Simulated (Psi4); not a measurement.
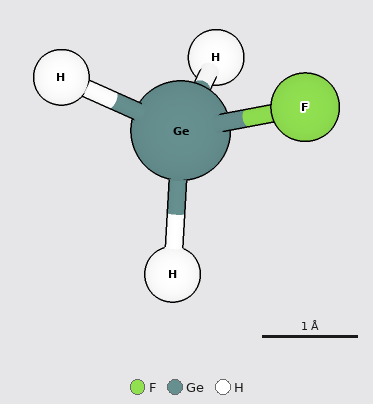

Fig. 1: The input geometry (ball-and-stick view, seen at a tilt). Sticks mark near contacts.

# GeH3F (charge +1): single-point calculation (part 1 of 2)

GeH3F, charge +1, multiplicity 2, computed with CCSD/aug-cc-pVDZ, UHF (Psi4 1.11).

The geometry is that of the parent species in another charge or spin state. The geometry comes from this level: PBE0-D4/def2-TZVP.

Input (fgeh3.in):
```
memory 1600 mb

molecule molecule1 {
  1 2
  F
  Ge 1 R2
  H 2 R3 1 A3
  H 2 R4 3 A4 1 D4
  H 2 R5 3 A5 4 D5

  R2 = 1.741819
  R3 = 1.53326
  A3 = 106.24363
  R4 = 1.533294
  A4 = 112.48351
  D4 = -115.84289
  R5 = 1.533254
  A5 = 112.49439
  D5 = -128.29267
  symmetry c1
  no_reorient
  no_com
}

set basis aug-cc-pVDZ
set reference uhf
set puream true
set e_convergence 1e-09
set d_convergence 1e-08
set scf_type pk
set num_frozen_docc 10
set maxiter 100

E = energy("ccsd")
```

Command:
```bash
psi4 fgeh3.in fgeh3.out -n 1
```

Output:
```
Psi4 1.11 release

   => Loading Basis Set <=

    Name: AUG-CC-PVDZ
    Role: ORBITAL
    Keyword: BASIS

         ---------------------------------------------------------
                                   SCF
                              UHF Reference
                        1 Threads,   1525 MiB Core
         ---------------------------------------------------------

  ==> Geometry <==

    Molecular point group: c1
    Full point group: C1

    Geometry (in Angstrom), charge = 1, multiplicity = 2:

       Center              X                  Y                   Z               Mass
    ------------   -----------------  -----------------  -----------------  -----------------
         F           -0.000003842906     0.000003111290    -1.410427635707    18.998403162730
         GE          -0.000003842906     0.000003111290     0.331391364293    73.921177761000
         H           -0.000003842906    -1.472050620114     0.760278341783     1.007825032230
         H            1.275058823056     0.735702071461     0.760288471194     1.007825032230
         H           -1.274700671409     0.736061693532     0.760615766475     1.007825032230

  Running in c1 symmetry.

  Rotational constants: A =      2.57310  B =      0.33096  C =      0.33096 [cm^-1]
  Rotational constants: A =  77139.65049  B =   9921.99718  C =   9921.84792 [MHz]
  Nuclear repulsion =  126.699041272577276

  Charge       = 1
  Multiplicity = 2
  Electrons    = 43
  Nalpha       = 22
  Nbeta        = 21

  ==> Algorithm <==

  SCF Algorithm Type is PK.
  DIIS enabled.
  MOM disabled.
  Fractional occupation disabled.
  Guess Type is SAD.
  Energy threshold   = 1.00e-09
  Density threshold  = 1.00e-08
  Integral threshold = 1.00e-12

  ==> Primary Basis <==

  Basis Set: AUG-CC-PVDZ
    Blend: AUG-CC-PVDZ
    Number of shells: 38
    Number of basis functions: 86
    Number of Cartesian functions: 91
    Spherical Harmonics?: true
    Max angular momentum: 2

  ==> Integral Setup <==

  Using in-core PK algorithm.
   Calculation information:
      Number of atoms:                   5
      Number of AO shells:              38
      Number of primitives:            139
      Number of atomic orbitals:        91
      Number of basis functions:        86

      Integral cutoff                 1.00e-12
      Number of threads:                 1

  Performing in-core PK
  Using 13998822 doubles for integral storage.
  We computed 274905 shell quartets total.
  Whereas there are 274911 unique shell quartets.

  ==> DiskJK: Disk-Based J/K Matrices <==

    J tasked:                  Yes
    K tasked:                  Yes
    wK tasked:                  No
    Memory [MiB]:             1144
    Schwarz Cutoff:          1E-12

  Minimum eigenvalue in the overlap matrix is 6.2911335633E-04.
  Reciprocal condition number of the overlap matrix is 8.7633846603E-05.
    Using symmetric orthogonalization.

  ==> Pre-Iterations <==

  SCF Guess: Superposition of Atomic Densities via on-the-fly atomic UHF (no occupation information).

   -------------------------
    Irrep   Nso     Nmo
   -------------------------
     A         86      86
   -------------------------
    Total      86      86
   -------------------------

  ==> Iterations <==

                        Total Energy        Delta E     RMS |[F,P]|

   @UHF iter SAD: -2172.10174626645312   -2.17210e+03   0.00000e+00
   @UHF iter   1: -2175.60372464484726   -3.50198e+00   1.27339e-02 ADIIS/DIIS
   @UHF iter   2: -2176.05141475838809   -4.47690e-01   4.48332e-03 ADIIS/DIIS
   @UHF iter   3: -2176.09624585678648   -4.48311e-02   1.20608e-03 ADIIS/DIIS
   @UHF iter   4: -2176.10235256675151   -6.10671e-03   6.05796e-04 ADIIS/DIIS
   @UHF iter   5: -2176.10519585885004   -2.84329e-03   2.61206e-04 ADIIS/DIIS
   @UHF iter   6: -2176.10699326455779   -1.79741e-03   2.03172e-04 ADIIS/DIIS
   @UHF iter   7: -2176.10834051509846   -1.34725e-03   1.55103e-04 ADIIS/DIIS
   @UHF iter   8: -2176.10955847156765   -1.21796e-03   4.90738e-05 DIIS
   @UHF iter   9: -2176.10957985740515   -2.13858e-05   3.55456e-05 DIIS
   @UHF iter  10: -2176.10959495317957   -1.50958e-05   1.38652e-05 DIIS
   @UHF iter  11: -2176.10959679111875   -1.83794e-06   6.74621e-06 DIIS
   @UHF iter  12: -2176.10959739977807   -6.08659e-07   3.72717e-06 DIIS
   @UHF iter  13: -2176.10959756386001   -1.64082e-07   1.08399e-06 DIIS
   @UHF iter  14: -2176.10959759477282   -3.09128e-08   7.80871e-07 DIIS
   @UHF iter  15: -2176.10959762090624   -2.61334e-08   7.32461e-07 DIIS
   @UHF iter  16: -2176.10959764452218   -2.36159e-08   7.37862e-07 DIIS
   @UHF iter  17: -2176.10959760852256    3.59996e-08   7.37457e-07 DIIS
   @UHF iter  18: -2176.10959759129264    1.72299e-08   7.31013e-07 DIIS
   @UHF iter  19: -2176.10959740246517    1.88827e-07   7.21938e-07 DIIS
   @UHF iter  20: -2176.10959509501799    2.30745e-06   1.16101e-06 DIIS
   @UHF iter  21: -2176.10959555029694   -4.55279e-07   8.85601e-07 DIIS
   @UHF iter  22: -2176.10959486474985    6.85547e-07   1.32230e-06 DIIS
   @UHF iter  23: -2176.10959365484496    1.20990e-06   3.02772e-06 DIIS
   @UHF iter  24: -2176.10959353421231    1.20633e-07   2.84145e-06 DIIS
   @UHF iter  25: -2176.10959304855987    4.85652e-07   3.44118e-06 DIIS
   @UHF iter  26: -2176.10959325508884   -2.06529e-07   3.53015e-06 DIIS
   @UHF iter  27: -2176.10959179911151    1.45598e-06   5.22960e-06 DIIS
   @UHF iter  28: -2176.10959191843313   -1.19322e-07   4.95235e-06 DIIS
   @UHF iter  29: -2176.10959190507674    1.33564e-08   4.84385e-06 DIIS
   @UHF iter  30: -2176.10959203297489   -1.27898e-07   4.26913e-06 DIIS
   @UHF iter  31: -2176.10959206835105   -3.53762e-08   2.25910e-06 DIIS
   @UHF iter  32: -2176.10959203048787    3.78632e-08   1.36183e-06 DIIS
   @UHF iter  33: -2176.10959199941453    3.10733e-08   6.71126e-07 DIIS
   @UHF iter  34: -2176.10959198082719    1.85873e-08   3.17757e-07 DIIS
   @UHF iter  35: -2176.10959198125556   -4.28372e-10   5.49072e-08 DIIS
   @UHF iter  36: -2176.10959198130240   -4.68390e-11   1.68736e-08 DIIS
   @UHF iter  37: -2176.10959198125147    5.09317e-11   5.28962e-09 DIIS
  Energy and wave function converged.

  ==> Post-Iterations <==

   @Spin Contamination Metric:   6.440314441E-02
   @S^2 Expected:                7.500000000E-01
   @S^2 Observed:                8.144031444E-01
   @S   Expected:                5.000000000E-01
   @S   Observed:                5.000000000E-01

    Orbital Energies [Eh]
    ---------------------

    Alpha Occupied:

       1A   -405.634153     2A    -52.533703     3A    -46.624630
       4A    -46.622374     5A    -46.621630     6A    -26.521083
       7A     -7.553646     8A     -5.535425     9A     -5.526563
      10A     -5.524017    11A     -2.007743    12A     -2.001898
      13A     -1.994486    14A     -1.993488    15A     -1.988597
      16A     -1.779059    17A     -1.081563    18A     -0.916951
      19A     -0.883446    20A     -0.862822    21A     -0.845314
      22A     -0.758065

    Alpha Virtual:

      23A     -0.144031    24A     -0.126296    25A     -0.098676
      26A     -0.094747    27A     -0.079240    28A     -0.064069
      29A     -0.045743    30A     -0.029091    31A     -0.016562
      32A     -0.011858    33A      0.004420    34A      0.015195
      35A      0.033905    36A      0.080019    37A      0.135049
      38A      0.151549    39A      0.155894    40A      0.158596
      41A      0.167644    42A      0.178572    43A      0.183681
      44A      0.188957    45A      0.262457    46A      0.273311
      47A      0.290351    48A      0.299164    49A      0.312326
      50A      0.346952    51A      0.349461    52A      0.403688
      53A      0.432381    54A      0.452707    55A      0.562336
      56A      0.562766    57A      0.570563    58A      0.705817
      59A      0.733220    60A      0.767844    61A      0.879657
      62A      0.955896    63A      1.037829    64A      1.226026
      65A      1.230526    66A      1.292274    67A      1.313483
      68A      1.430687    69A      1.445100    70A      1.485541
      71A      1.497331    72A      1.596221    73A      1.627293
      74A      1.679322    75A      1.728428    76A      1.772534
      77A      1.817650    78A      1.970622    79A      2.043431
      80A      2.054275    81A      2.621126    82A      4.697331
      83A      4.697481    84A      4.799909    85A      4.806813
      86A      4.891778

    Beta Occupied:

       1A   -405.634181     2A    -52.533701     3A    -46.622473
       4A    -46.621846     5A    -46.621830     6A    -26.517045
       7A     -7.553620     8A     -5.528153     9A     -5.527564
      10A     -5.524776    11A     -2.004572    12A     -1.995713
      13A     -1.992785    14A     -1.991789    15A     -1.989733
      16A     -1.768098    17A     -1.002959    18A     -0.867130
      19A     -0.838499    20A     -0.829124    21A     -0.719450

    Beta Virtual:

      22A     -0.412575    23A     -0.140775    24A     -0.118417
      25A     -0.087091    26A     -0.078160    27A     -0.067967
      28A     -0.064249    29A     -0.035022    30A     -0.010376
      31A     -0.005408    32A     -0.004309    33A      0.004961
      34A      0.034203    35A      0.035427    36A      0.092239
      37A      0.153243    38A      0.156105    39A      0.161004
      40A      0.162736    41A      0.169017    42A      0.187780
      43A      0.192620    44A      0.197396    45A      0.274451
      46A      0.292635    47A      0.297070    48A      0.309415
      49A      0.319164    50A      0.350469    51A      0.353280
      52A      0.410843    53A      0.449129    54A      0.451716
      55A      0.564036    56A      0.569661    57A      0.574312
      58A      0.730856    59A      0.742512    60A      0.769968
      61A      0.927995    62A      1.021415    63A      1.043456
      64A      1.232483    65A      1.234405    66A      1.309672
      67A      1.318175    68A      1.431756    69A      1.496104
      70A      1.507399    71A      1.509552    72A      1.635845
      73A      1.672429    74A      1.698913    75A      1.770312
      76A      1.803675    77A      1.825300    78A      2.013862
      79A      2.050227    80A      2.056554    81A      2.624764
      82A      4.705730    83A      4.706594    84A      4.807819
      85A      4.807877    86A      4.894300

    Final Occupation by Irrep:
              A
    DOCC [    21 ]
    SOCC [     1 ]
    NA   [    22 ]
    NB   [    21 ]

  @UHF Final Energy: -2176.10959198125147

   => Energetics <=

    Nuclear Repulsion Energy =            126.6990412725772757
    One-Electron Energy =               -3275.1215717925674653
    Two-Electron Energy =                 972.3129385387387629
    Total Energy =                      -2176.1095919812514694

  UHF NO Occupations:
  HONO-2 :   20  A 1.9990241
  HONO-1 :   21  A 1.9688988
  HONO-0 :   22  A 1.0000000
  LUNO+0 :   23  A 0.0311012
  LUNO+1 :   24  A 0.0009759
  LUNO+2 :   25  A 0.0005409
  LUNO+3 :   26  A 0.0000272

Computation Completed

Properties will be evaluated at   0.000000,   0.000000,   0.000000 [a0]

Properties computed using the SCF density matrix

 Multipole Moments:

 ------------------------------------------------------------------------------------
     Multipole            Electronic (a.u.)      Nuclear  (a.u.)        Total (a.u.)
 ------------------------------------------------------------------------------------

 L = 1.  Multiply by 2.5417464519 to convert [e a0] to [Debye]
 Dipole X            :          0.4541069            0.0003718            0.4544787
 Dipole Y            :         -0.2566258           -0.0003010           -0.2569268
 Dipole Z            :          1.4780577            0.3625582            1.8406159
 Magnitude           :                                                    1.9132248

 ------------------------------------------------------------------------------------

	total time  =         10 seconds =       0.17 minutes
 MINTS: Wrapper to libmints.

   Calculation information:
      Number of threads:                 1
      Number of atoms:                   5
      Number of AO shells:              38
      Number of SO shells:              38
      Number of primitives:            139
      Number of atomic orbitals:        91
      Number of basis functions:        86

      Number of irreps:                  1
      Integral cutoff                 1.00e-12
      Number of functions per irrep: [  86 ]

 OEINTS: Overlap, kinetic, potential, dipole, and quadrupole integrals
         stored in file 35.

      Computing two-electron integrals...done
      Computed 5199798 non-zero two-electron integrals.
        Stored in file 33.
```

The Psi4 run behind this (5 atoms in its input) needed 1.7 min of wall time on one thread of Intel Xeon 6975P-C (Granite Rapids). The host was shared, so the time is rough.
